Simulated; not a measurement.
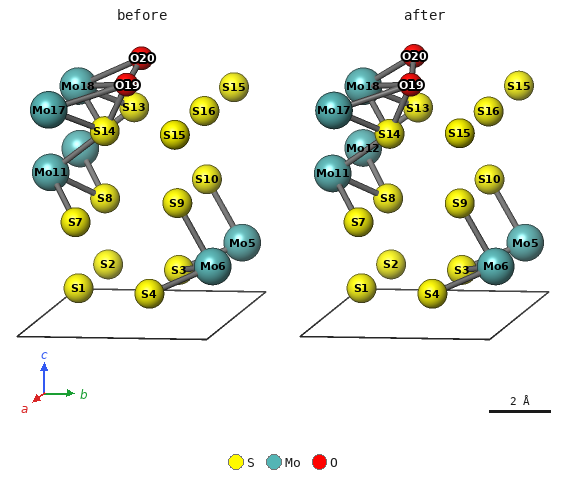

The structure of a slab of composition Mo3S6O (cut from the R3m phase) before (left) and after (right) a constrained relaxation, at one scale.

A ball-and-stick model of the cell of the calculation, outlined in the plane, without the vacuum (origin shifted), seen slightly off an axis.

Case: O2 put at a hollow S-Mo site. The slab is the (1 0 1) face of MoS2 with O2 on it. 8 atoms are held fixed.

These are results of DFT PBE+D3(BJ), scalar-relativistic, plane waves, PAW, not measurements. Set-up: plane-wave cutoff 420 eV; k-point mesh 5 × 5 × 1; occupations gaussian; smearing width 0.05 eV; collinear spin; dipole correction; atoms relaxed in a fixed cell; force threshold 0.03 eV/Å; at most 70 steps.

### Summarise the run.

The run was cut off at its time limit before the relaxation converged, so the last structure is only a point on the way. The energy falls by 1.625 eV per cell of the calculation in 2 geometry steps. The largest force component goes from 5.7 to 2 eV/Å. The atom that moves furthest is O20 (0.38 Å within the plane). By element the largest moves are O 0.38 Å, S 0.11 Å, Mo 0.11 Å. The cell stays as it was. Among the contacts that change: Mo18–O20 2.752 → 2.362 Å, O19–O20 1.235 → 1.407 Å, Mo17–Mo18 3.153 → 3.025 Å, S14–O19 1.821 → 1.935 Å. Among the angles between lasting bonds that change: Mo18–O20–O19 78.0° → 93.9°, S14–O19–O20 122.6° → 107.3°, S14–Mo18–O20 63.1° → 69.7°. The program noted that the starting moments weren't kept.

Limits of the set-up: the periodic images lie only 6.3 Å apart, so the values are limited by the cell's size.

Timing: a run of the PBE+D3(BJ) relaxation behind this (20 atoms in its input) was stopped at its time limit after 14 min of wall time on 4 threads of Arm Neoverse V1, with a peak memory of 3.6 GiB. Launch command: `dft run input.yaml --threads 4 --pin off --max-ram 10240MiB --backend cpu --events-out ev --progress --plain --runs-dir out`. The host was shared, and the program was a development build.
